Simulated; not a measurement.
Si2H5F3: molecular dynamics (part 1 of 3)

Si2H5F3, computed with RKS PBE/def2-SVP.

It belongs to a series of runs on one base structure; here: dynamics from the highest image of the converged band. Figures and captions count atoms from 1; the log counts them from 0 in places.

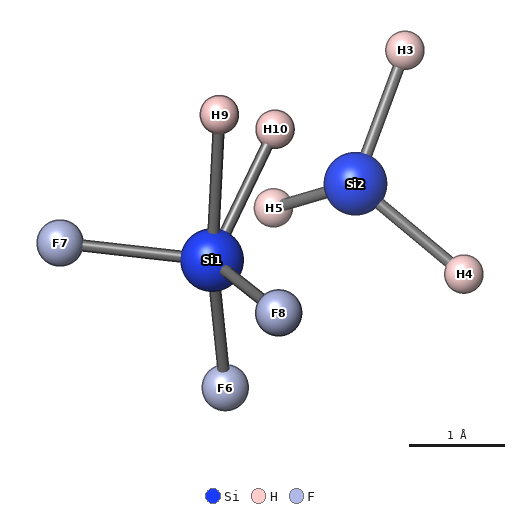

Figure 1. The structure as given in the input (ball-and-stick view, seen at a tilt; atoms are numbered from 1 in the order of the input). Bond lengths as drawn: F–Si 1.62 to 1.65 Å and H–Si 1.50 to 1.68 Å.

## The input
```yaml
crystal:
  periodic: [false, false, false]
  atoms:
    - { symbol: Si, position_ang: [-0.345725, 0.009335, 0.047922] }
    - { symbol: Si, position_ang: [-0.032836, 0.038105, 2.634982] }
    - { symbol: H, position_ang: [-1.192153, -0.221228, 3.565481] }
    - { symbol: H, position_ang: [1.006895, -1.025935, 2.81885] }
    - { symbol: H, position_ang: [0.498447, 1.420776, 2.866904] }
    - { symbol: F, position_ang: [1.265811, 0.336514, 0.220302] }
    - { symbol: F, position_ang: [-0.779802, 1.35849, -0.743946] }
    - { symbol: F, position_ang: [-0.233191, -1.409637, -0.730588] }
    - { symbol: H, position_ang: [-1.980536, -0.305689, 0.276855] }
    - { symbol: H, position_ang: [-1.339511, -0.190731, 1.256738] }
basis:
  gaussian: { orbitals: def2-SVP }
hamiltonian:
  xc: pbe
md:
  timestep: 0.5
  n_steps: 200
  ensemble: nve
  temperature: 100.0
  initial_velocities: maxwell_boltzmann
  seed: 8049
```

Command:
```bash
dft run input.yaml --threads 2 --pin off --max-ram 3072MiB --backend cpu --events-out ev --progress --plain --runs-dir out
```

## The program's output
```
Engine: dft, aarch64-unknown-linux-gnu
Functional definition: PBE
  parameter kappa = 0.804
  parameter beta = 0.06672455060314922
  exchange = pbe_x(kappa = kappa, mu = beta*pi^2/3)
  correlation = pbe_c(beta = beta)
1126 factors; their error is unknown
mean field evaluation 1: about -23957.2471 eV, gradient 5.0e1 eV
mean field evaluation 2: about -23945.6188 eV, gradient 1.0e2 eV
mean field evaluation 4: about -23961.2606 eV, gradient 2.6e0 eV
mean field evaluation 8: about -23961.2833 eV, gradient 4.3e-2 eV
mean field evaluation 16: about -23961.1915 eV, gradient 1.1e-4 eV
mean field -23961.19151706 eV, -880.5575467731 hartree, gradient 1.7e-5 eV, S^2 0.000000; 0 other end points of the search recorded, 0 dependent functions left out
the calculation of the forces begins
reference -23961.19155102 eV, -880.5575480209 hartree; 30, 30 occupied and 73, 73 virtual orbitals, 1126 factors
md step     0: t =     0.00 fs  T =   100.0 K  F+E_penalty+E_count = -23961.19151706 eV  E_kin = 0.103408 eV  conserved = -23961.08810906 eV  (28 SCF iters)
these checks for a lower state are left out or cut short: starts, cluster_reference, orbital_swaps, neighbouring_geometries, increment
1126 factors; their error is unknown
mean field -23961.19045096 eV, -880.5575075945 hartree, gradient 9.9e-6 eV, S^2 0.000000; 0 other end points of the search recorded, 0 dependent functions left out
the calculation of the forces begins
reference -23961.19048490 eV, -880.5575088416 hartree; 30, 30 occupied and 73, 73 virtual orbitals, 1126 factors
md step     1: t =     0.50 fs  T =    99.0 K  F+E_penalty+E_count = -23961.19045096 eV  E_kin = 0.102349 eV  conserved = -23961.08810210 eV  (32 SCF iters)
[... from here on the SCF iterations and repeated set-up lines of each step are left out, up to the last step ...]
md step     2: t =     1.00 fs  T =    96.2 K  F+E_penalty+E_count = -23961.18760104 eV  E_kin = 0.099519 eV  conserved = -23961.08808173 eV  (32 SCF iters)
md step     3: t =     1.50 fs  T =    92.1 K  F+E_penalty+E_count = -23961.18329700 eV  E_kin = 0.095248 eV  conserved = -23961.08804930 eV  (31 SCF iters)
md step     4: t =     2.00 fs  T =    87.1 K  F+E_penalty+E_count = -23961.17804537 eV  E_kin = 0.090035 eV  conserved = -23961.08801082 eV  (32 SCF iters)
md step     5: t =     2.50 fs  T =    81.7 K  F+E_penalty+E_count = -23961.17245949 eV  E_kin = 0.084490 eV  conserved = -23961.08796985 eV  (32 SCF iters)
md step     6: t =     3.00 fs  T =    76.7 K  F+E_penalty+E_count = -23961.16719440 eV  E_kin = 0.079264 eV  conserved = -23961.08793032 eV  (31 SCF iters)
md step     7: t =     3.50 fs  T =    72.5 K  F+E_penalty+E_count = -23961.16288136 eV  E_kin = 0.074986 eV  conserved = -23961.08789584 eV  (31 SCF iters)
md step     8: t =     4.00 fs  T =    69.8 K  F+E_penalty+E_count = -23961.16007215 eV  E_kin = 0.072204 eV  conserved = -23961.08786827 eV  (31 SCF iters)
md step     9: t =     4.50 fs  T =    69.0 K  F+E_penalty+E_count = -23961.15920250 eV  E_kin = 0.071353 eV  conserved = -23961.08784956 eV  (31 SCF iters)
md step    10: t =     5.00 fs  T =    70.3 K  F+E_penalty+E_count = -23961.16057117 eV  E_kin = 0.072732 eV  conserved = -23961.08783927 eV  (32 SCF iters)
md step    11: t =     5.50 fs  T =    74.0 K  F+E_penalty+E_count = -23961.16434526 eV  E_kin = 0.076510 eV  conserved = -23961.08783555 eV  (31 SCF iters)
md step    12: t =     6.00 fs  T =    80.0 K  F+E_penalty+E_count = -23961.17058866 eV  E_kin = 0.082753 eV  conserved = -23961.08783520 eV  (31 SCF iters)
md step    13: t =     6.50 fs  T =    88.5 K  F+E_penalty+E_count = -23961.17931425 eV  E_kin = 0.091480 eV  conserved = -23961.08783425 eV  (31 SCF iters)
md step    14: t =     7.00 fs  T =    99.3 K  F+E_penalty+E_count = -23961.19055392 eV  E_kin = 0.102727 eV  conserved = -23961.08782646 eV  (30 SCF iters)
md step    15: t =     7.50 fs  T =   112.8 K  F+E_penalty+E_count = -23961.20444654 eV  E_kin = 0.116640 eV  conserved = -23961.08780630 eV  (30 SCF iters)
md step    16: t =     8.00 fs  T =   129.2 K  F+E_penalty+E_count = -23961.22132661 eV  E_kin = 0.133557 eV  conserved = -23961.08777006 eV  (30 SCF iters)
md step    17: t =     8.50 fs  T =   149.0 K  F+E_penalty+E_count = -23961.24179788 eV  E_kin = 0.154083 eV  conserved = -23961.08771453 eV  (30 SCF iters)
md step    18: t =     9.00 fs  T =   173.2 K  F+E_penalty+E_count = -23961.26677897 eV  E_kin = 0.179138 eV  conserved = -23961.08764136 eV  (28 SCF iters)
md step    19: t =     9.50 fs  T =   203.0 K  F+E_penalty+E_count = -23961.29748688 eV  E_kin = 0.209929 eV  conserved = -23961.08755741 eV  (31 SCF iters)
md step    20: t =    10.00 fs  T =   239.7 K  F+E_penalty+E_count = -23961.33533599 eV  E_kin = 0.247858 eV  conserved = -23961.08747764 eV  (31 SCF iters)
md step    21: t =    10.50 fs  T =   284.6 K  F+E_penalty+E_count = -23961.38172100 eV  E_kin = 0.294294 eV  conserved = -23961.08742683 eV  (29 SCF iters)
md step    22: t =    11.00 fs  T =   338.7 K  F+E_penalty+E_count = -23961.43766389 eV  E_kin = 0.350225 eV  conserved = -23961.08743882 eV  (29 SCF iters)
md step    23: t =    11.50 fs  T =   402.1 K  F+E_penalty+E_count = -23961.50333746 eV  E_kin = 0.415786 eV  conserved = -23961.08755162 eV  (28 SCF iters)
md step    24: t =    12.00 fs  T =   473.6 K  F+E_penalty+E_count = -23961.57755261 eV  E_kin = 0.489761 eV  conserved = -23961.08779145 eV  (29 SCF iters)
md step    25: t =    12.50 fs  T =   550.6 K  F+E_penalty+E_count = -23961.65745661 eV  E_kin = 0.569316 eV  conserved = -23961.08814058 eV  (29 SCF iters)
md step    26: t =    13.00 fs  T =   629.0 K  F+E_penalty+E_count = -23961.73891059 eV  E_kin = 0.650415 eV  conserved = -23961.08849582 eV  (28 SCF iters)
md step    27: t =    13.50 fs  T =   705.4 K  F+E_penalty+E_count = -23961.81808111 eV  E_kin = 0.729417 eV  conserved = -23961.08866383 eV  (29 SCF iters)
md step    28: t =    14.00 fs  T =   779.1 K  F+E_penalty+E_count = -23961.89415210 eV  E_kin = 0.805674 eV  conserved = -23961.08847790 eV  (29 SCF iters)
md step    29: t =    14.50 fs  T =   854.2 K  F+E_penalty+E_count = -23961.97134241 eV  E_kin = 0.883313 eV  conserved = -23961.08802906 eV  (28 SCF iters)
md step    30: t =    15.00 fs  T =   937.3 K  F+E_penalty+E_count = -23962.05702945 eV  E_kin = 0.969269 eV  conserved = -23961.08776046 eV  (28 SCF iters)
md step    31: t =    15.50 fs  T =  1032.0 K  F+E_penalty+E_count = -23962.15519895 eV  E_kin = 1.067120 eV  conserved = -23961.08807876 eV  (28 SCF iters)
md step    32: t =    16.00 fs  T =  1133.3 K  F+E_penalty+E_count = -23962.26080261 eV  E_kin = 1.171947 eV  conserved = -23961.08885534 eV  (29 SCF iters)
md step    33: t =    16.50 fs  T =  1230.3 K  F+E_penalty+E_count = -23962.36176910 eV  E_kin = 1.272231 eV  conserved = -23961.08953846 eV  (29 SCF iters)
md step    34: t =    17.00 fs  T =  1312.6 K  F+E_penalty+E_count = -23962.44707656 eV  E_kin = 1.357353 eV  conserved = -23961.08972392 eV  (29 SCF iters)
md step    35: t =    17.50 fs  T =  1376.7 K  F+E_penalty+E_count = -23962.51299189 eV  E_kin = 1.423574 eV  conserved = -23961.08941755 eV  (29 SCF iters)
md step    36: t =    18.00 fs  T =  1425.9 K  F+E_penalty+E_count = -23962.56340729 eV  E_kin = 1.474541 eV  conserved = -23961.08886608 eV  (28 SCF iters)
md step    37: t =    18.50 fs  T =  1468.0 K  F+E_penalty+E_count = -23962.60631015 eV  E_kin = 1.517981 eV  conserved = -23961.08832881 eV  (28 SCF iters)
md step    38: t =    19.00 fs  T =  1510.3 K  F+E_penalty+E_count = -23962.64974236 eV  E_kin = 1.561760 eV  conserved = -23961.08798224 eV  (26 SCF iters)
md step    39: t =    19.50 fs  T =  1557.9 K  F+E_penalty+E_count = -23962.69888657 eV  E_kin = 1.610963 eV  conserved = -23961.08792318 eV  (29 SCF iters)
md step    40: t =    20.00 fs  T =  1611.4 K  F+E_penalty+E_count = -23962.75444669 eV  E_kin = 1.666265 eV  conserved = -23961.08818184 eV  (29 SCF iters)
md step    41: t =    20.50 fs  T =  1666.7 K  F+E_penalty+E_count = -23962.81220969 eV  E_kin = 1.723506 eV  conserved = -23961.08870346 eV  (28 SCF iters)
md step    42: t =    21.00 fs  T =  1716.3 K  F+E_penalty+E_count = -23962.86409554 eV  E_kin = 1.774802 eV  conserved = -23961.08929327 eV  (29 SCF iters)
md step    43: t =    21.50 fs  T =  1752.1 K  F+E_penalty+E_count = -23962.90142194 eV  E_kin = 1.811829 eV  conserved = -23961.08959272 eV  (29 SCF iters)
md step    44: t =    22.00 fs  T =  1770.9 K  F+E_penalty+E_count = -23962.92045029 eV  E_kin = 1.831214 eV  conserved = -23961.08923617 eV  (29 SCF iters)
md step    45: t =    22.50 fs  T =  1778.6 K  F+E_penalty+E_count = -23962.92747371 eV  E_kin = 1.839198 eV  conserved = -23961.08827603 eV  (29 SCF iters)
md step    46: t =    23.00 fs  T =  1788.9 K  F+E_penalty+E_count = -23962.93730539 eV  E_kin = 1.849855 eV  conserved = -23961.08745074 eV  (29 SCF iters)
md step    47: t =    23.50 fs  T =  1812.8 K  F+E_penalty+E_count = -23962.96215857 eV  E_kin = 1.874590 eV  conserved = -23961.08756882 eV  (30 SCF iters)
md step    48: t =    24.00 fs  T =  1848.7 K  F+E_penalty+E_count = -23963.00021520 eV  E_kin = 1.911719 eV  conserved = -23961.08849666 eV  (29 SCF iters)
md step    49: t =    24.50 fs  T =  1884.0 K  F+E_penalty+E_count = -23963.03753097 eV  E_kin = 1.948200 eV  conserved = -23961.08933062 eV  (29 SCF iters)
md step    50: t =    25.00 fs  T =  1906.5 K  F+E_penalty+E_count = -23963.06096813 eV  E_kin = 1.971502 eV  conserved = -23961.08946583 eV  (30 SCF iters)
md step    51: t =    25.50 fs  T =  1913.4 K  F+E_penalty+E_count = -23963.06755246 eV  E_kin = 1.978567 eV  conserved = -23961.08898502 eV  (29 SCF iters)
md step    52: t =    26.00 fs  T =  1910.5 K  F+E_penalty+E_count = -23963.06393917 eV  E_kin = 1.975653 eV  conserved = -23961.08828617 eV  (29 SCF iters)
md step    53: t =    26.50 fs  T =  1907.9 K  F+E_penalty+E_count = -23963.06064281 eV  E_kin = 1.972932 eV  conserved = -23961.08771067 eV  (29 SCF iters)
md step    54: t =    27.00 fs  T =  1913.9 K  F+E_penalty+E_count = -23963.06660801 eV  E_kin = 1.979166 eV  conserved = -23961.08744238 eV  (30 SCF iters)
md step    55: t =    27.50 fs  T =  1932.6 K  F+E_penalty+E_count = -23963.08605676 eV  E_kin = 1.998511 eV  conserved = -23961.08754572 eV  (30 SCF iters)
md step    56: t =    28.00 fs  T =  1962.5 K  F+E_penalty+E_count = -23963.11733909 eV  E_kin = 2.029342 eV  conserved = -23961.08799666 eV  (26 SCF iters)
md step    57: t =    28.50 fs  T =  1996.7 K  F+E_penalty+E_count = -23963.15337360 eV  E_kin = 2.064708 eV  conserved = -23961.08866588 eV  (29 SCF iters)
md step    58: t =    29.00 fs  T =  2025.6 K  F+E_penalty+E_count = -23963.18391634 eV  E_kin = 2.094648 eV  conserved = -23961.08926857 eV  (29 SCF iters)
md step    59: t =    29.50 fs  T =  2041.2 K  F+E_penalty+E_count = -23963.20020797 eV  E_kin = 2.110814 eV  conserved = -23961.08939375 eV  (29 SCF iters)
md step    60: t =    30.00 fs  T =  2042.8 K  F+E_penalty+E_count = -23963.20117860 eV  E_kin = 2.112406 eV  conserved = -23961.08877289 eV  (30 SCF iters)
md step    61: t =    30.50 fs  T =  2039.6 K  F+E_penalty+E_count = -23963.19688635 eV  E_kin = 2.109146 eV  conserved = -23961.08773995 eV  (29 SCF iters)
md step    62: t =    31.00 fs  T =  2046.0 K  F+E_penalty+E_count = -23963.20291687 eV  E_kin = 2.115698 eV  conserved = -23961.08721867 eV  (31 SCF iters)
md step    63: t =    31.50 fs  T =  2068.7 K  F+E_penalty+E_count = -23963.22692604 eV  E_kin = 2.139173 eV  conserved = -23961.08775282 eV  (30 SCF iters)
md step    64: t =    32.00 fs  T =  2100.6 K  F+E_penalty+E_count = -23963.26103044 eV  E_kin = 2.172239 eV  conserved = -23961.08879123 eV  (29 SCF iters)
md step    65: t =    32.50 fs  T =  2127.6 K  F+E_penalty+E_count = -23963.28953536 eV  E_kin = 2.200122 eV  conserved = -23961.08941361 eV  (28 SCF iters)
md step    66: t =    33.00 fs  T =  2140.1 K  F+E_penalty+E_count = -23963.30234862 eV  E_kin = 2.213055 eV  conserved = -23961.08929334 eV  (30 SCF iters)
md step    67: t =    33.50 fs  T =  2138.9 K  F+E_penalty+E_count = -23963.30047031 eV  E_kin = 2.211769 eV  conserved = -23961.08870180 eV  (28 SCF iters)
md step    68: t =    34.00 fs  T =  2131.8 K  F+E_penalty+E_count = -23963.29250264 eV  E_kin = 2.204456 eV  conserved = -23961.08804704 eV  (28 SCF iters)
md step    69: t =    34.50 fs  T =  2128.3 K  F+E_penalty+E_count = -23963.28848670 eV  E_kin = 2.200879 eV  conserved = -23961.08760727 eV  (27 SCF iters)
md step    70: t =    35.00 fs  T =  2135.1 K  F+E_penalty+E_count = -23963.29533853 eV  E_kin = 2.207830 eV  conserved = -23961.08750866 eV  (28 SCF iters)
md step    71: t =    35.50 fs  T =  2153.5 K  F+E_penalty+E_count = -23963.31462406 eV  E_kin = 2.226850 eV  conserved = -23961.08777455 eV  (27 SCF iters)
md step    72: t =    36.00 fs  T =  2179.5 K  F+E_penalty+E_count = -23963.34212012 eV  E_kin = 2.253776 eV  conserved = -23961.08834384 eV  (27 SCF iters)
md step    73: t =    36.50 fs  T =  2204.8 K  F+E_penalty+E_count = -23963.36893556 eV  E_kin = 2.279904 eV  conserved = -23961.08903186 eV  (27 SCF iters)
md step    74: t =    37.00 fs  T =  2219.5 K  F+E_penalty+E_count = -23963.38466538 eV  E_kin = 2.295171 eV  conserved = -23961.08949426 eV  (27 SCF iters)
md step    75: t =    37.50 fs  T =  2217.9 K  F+E_penalty+E_count = -23963.38286365 eV  E_kin = 2.293535 eV  conserved = -23961.08932894 eV  (27 SCF iters)
md step    76: t =    38.00 fs  T =  2203.3 K  F+E_penalty+E_count = -23963.36686661 eV  E_kin = 2.278408 eV  conserved = -23961.08845840 eV  (28 SCF iters)
md step    77: t =    38.50 fs  T =  2188.1 K  F+E_penalty+E_count = -23963.35022509 eV  E_kin = 2.262714 eV  conserved = -23961.08751140 eV  (29 SCF iters)
md step    78: t =    39.00 fs  T =  2185.1 K  F+E_penalty+E_count = -23963.34702462 eV  E_kin = 2.259618 eV  conserved = -23961.08740644 eV  (29 SCF iters)
md step    79: t =    39.50 fs  T =  2195.7 K  F+E_penalty+E_count = -23963.35881302 eV  E_kin = 2.270562 eV  conserved = -23961.08825121 eV  (28 SCF iters)
md step    80: t =    40.00 fs  T =  2208.6 K  F+E_penalty+E_count = -23963.37309826 eV  E_kin = 2.283899 eV  conserved = -23961.08919911 eV  (28 SCF iters)
md step    81: t =    40.50 fs  T =  2210.5 K  F+E_penalty+E_count = -23963.37532109 eV  E_kin = 2.285819 eV  conserved = -23961.08950191 eV  (28 SCF iters)
md step    82: t =    41.00 fs  T =  2196.2 K  F+E_penalty+E_count = -23963.36011854 eV  E_kin = 2.270998 eV  conserved = -23961.08912049 eV  (28 SCF iters)
md step    83: t =    41.50 fs  T =  2170.2 K  F+E_penalty+E_count = -23963.33262967 eV  E_kin = 2.244194 eV  conserved = -23961.08843559 eV  (28 SCF iters)
md step    84: t =    42.00 fs  T =  2142.3 K  F+E_penalty+E_count = -23963.30312230 eV  E_kin = 2.215301 eV  conserved = -23961.08782102 eV  (28 SCF iters)
md step    85: t =    42.50 fs  T =  2121.4 K  F+E_penalty+E_count = -23963.28114567 eV  E_kin = 2.193655 eV  conserved = -23961.08749116 eV  (28 SCF iters)
md step    86: t =    43.00 fs  T =  2112.4 K  F+E_penalty+E_count = -23963.27190955 eV  E_kin = 2.184382 eV  conserved = -23961.08752735 eV  (28 SCF iters)
md step    87: t =    43.50 fs  T =  2114.8 K  F+E_penalty+E_count = -23963.27483366 eV  E_kin = 2.186915 eV  conserved = -23961.08791817 eV  (27 SCF iters)
md step    88: t =    44.00 fs  T =  2122.8 K  F+E_penalty+E_count = -23963.28374182 eV  E_kin = 2.195186 eV  conserved = -23961.08855621 eV  (28 SCF iters)
md step    89: t =    44.50 fs  T =  2127.1 K  F+E_penalty+E_count = -23963.28876589 eV  E_kin = 2.199575 eV  conserved = -23961.08919054 eV  (27 SCF iters)
md step    90: t =    45.00 fs  T =  2118.9 K  F+E_penalty+E_count = -23963.28051908 eV  E_kin = 2.191096 eV  conserved = -23961.08942332 eV  (28 SCF iters)
md step    91: t =    45.50 fs  T =  2095.9 K  F+E_penalty+E_count = -23963.25620103 eV  E_kin = 2.167277 eV  conserved = -23961.08892392 eV  (28 SCF iters)
md step    92: t =    46.00 fs  T =  2065.8 K  F+E_penalty+E_count = -23963.22408217 eV  E_kin = 2.136197 eV  conserved = -23961.08788482 eV  (27 SCF iters)
md step    93: t =    46.50 fs  T =  2043.1 K  F+E_penalty+E_count = -23963.19994710 eV  E_kin = 2.112777 eV  conserved = -23961.08716973 eV  (28 SCF iters)
md step    94: t =    47.00 fs  T =  2037.4 K  F+E_penalty+E_count = -23963.19435540 eV  E_kin = 2.106865 eV  conserved = -23961.08749014 eV  (27 SCF iters)
md step    95: t =    47.50 fs  T =  2044.5 K  F+E_penalty+E_count = -23963.20262400 eV  E_kin = 2.114129 eV  conserved = -23961.08849488 eV  (26 SCF iters)
md step    96: t =    48.00 fs  T =  2050.6 K  F+E_penalty+E_count = -23963.20972746 eV  E_kin = 2.120487 eV  conserved = -23961.08924038 eV  (27 SCF iters)
md step    97: t =    48.50 fs  T =  2044.9 K  F+E_penalty+E_count = -23963.20388233 eV  E_kin = 2.114629 eV  conserved = -23961.08925332 eV  (27 SCF iters)
md step    98: t =    49.00 fs  T =  2026.3 K  F+E_penalty+E_count = -23963.18408998 eV  E_kin = 2.095368 eV  conserved = -23961.08872177 eV  (28 SCF iters)
md step    99: t =    49.50 fs  T =  2001.7 K  F+E_penalty+E_count = -23963.15797220 eV  E_kin = 2.069915 eV  conserved = -23961.08805724 eV  (27 SCF iters)
md step   100: t =    50.00 fs  T =  1980.6 K  F+E_penalty+E_count = -23963.13567538 eV  E_kin = 2.048107 eV  conserved = -23961.08756882 eV  (27 SCF iters)
md step   101: t =    50.50 fs  T =  1970.3 K  F+E_penalty+E_count = -23963.12487265 eV  E_kin = 2.037465 eV  conserved = -23961.08740788 eV  (27 SCF iters)
md step   102: t =    51.00 fs  T =  1973.3 K  F+E_penalty+E_count = -23963.12813638 eV  E_kin = 2.040523 eV  conserved = -23961.08761365 eV  (27 SCF iters)
md step   103: t =    51.50 fs  T =  1986.4 K  F+E_penalty+E_count = -23963.14221161 eV  E_kin = 2.054071 eV  conserved = -23961.08814073 eV  (28 SCF iters)
md step   104: t =    52.00 fs  T =  2001.8 K  F+E_penalty+E_count = -23963.15883847 eV  E_kin = 2.070007 eV  conserved = -23961.08883196 eV  (27 SCF iters)
md step   105: t =    52.50 fs  T =  2009.6 K  F+E_penalty+E_count = -23963.16748291 eV  E_kin = 2.078112 eV  conserved = -23961.08937071 eV  (28 SCF iters)
md step   106: t =    53.00 fs  T =  2002.8 K  F+E_penalty+E_count = -23963.16043618 eV  E_kin = 2.071091 eV  conserved = -23961.08934525 eV  (27 SCF iters)
md step   107: t =    53.50 fs  T =  1982.8 K  F+E_penalty+E_count = -23963.13890961 eV  E_kin = 2.050332 eV  conserved = -23961.08857807 eV  (27 SCF iters)
```

Time and hardware: the PBE/def2-SVP dynamics run behind this (10 atoms in its input) needed 5.6 min of wall time on 2 threads of Arm Neoverse V1, with a peak memory of 0.12 GiB. The host was shared with other jobs. The program was a development build.
